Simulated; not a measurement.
# Layer-resolved density of states of silicene bilayer

The density of states of silicene bilayer, projected onto the atoms of each layer (PBE-D3(BJ), 72 × 72 k-points in the plane). Symbols along the top name the layers, the dashed line is the Fermi level. The brightest or darkest 1 % of values share one colour.

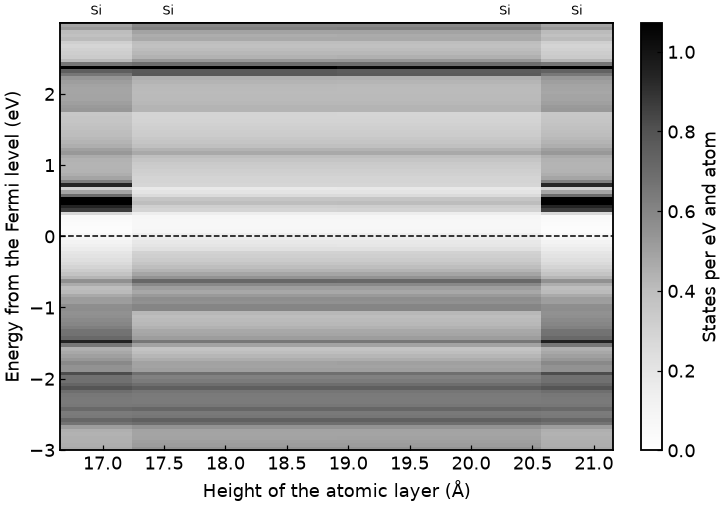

Within 1 eV of the Fermi level the Si layers at 16.9 and 20.9 Å have the most states, 0.41 per eV and atom, and the Si layers at 17.5 and 20.3 Å the fewest, 0.33.

Values given without a source come from calculations.

Measured cost: 2.1 min on 4 threads of Arm Neoverse V1, shared host (SCF, bands and DOS, PBE-D3(BJ), Si, 4 atoms, k-mesh 72×72×1, cutoff 420 eV).
